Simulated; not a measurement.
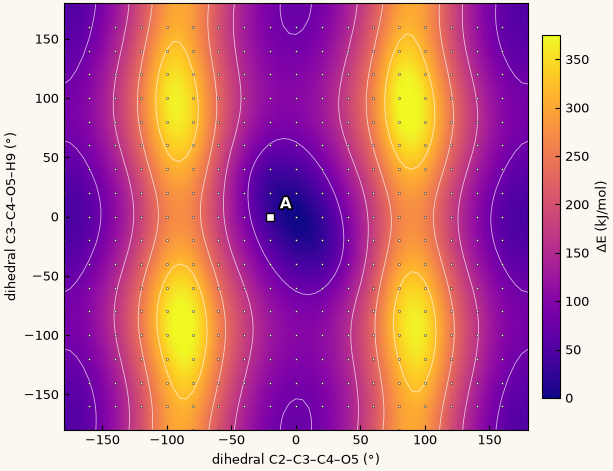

C₃H₄O₂, SMILES O=CC=CO. First axis: dihedral C2–C3–C4–O5. Second axis: dihedral C3–C4–O5–H9. Nothing is relaxed (all other coordinates rigid). The scan uses an 18 × 18 grid; 188 points were computed and 136 follow by symmetry. Points are written as (first, second). Energies: kJ/mol, counted from the lowest grid point. The dihedral twists a double bond; near 90° a spin-restricted reference is unreliable. Level of theory: RKS BHLYP-D4/def2-SVP.

The picture shows a smooth colour map with a few white contour lines, dots at the grid points, the point A. Between grid points the surface is interpolated.

Which way does the force act at A, and how strong is it?

Answer. A, at (−20°, 0°), is not a stationary point. The computed force is 2.7 kJ/mol for each degree towards larger values of dihedral C2–C3–C4–O5 and 0.8 kJ/mol for each degree towards larger values of dihedral C3–C4–O5–H9.

The run behind this (9 atoms in its input) took 9.9 min of wall time on one thread of Intel Xeon Platinum 8375C (Ice Lake). The host was shared, so the time is rough. The program was a development build.
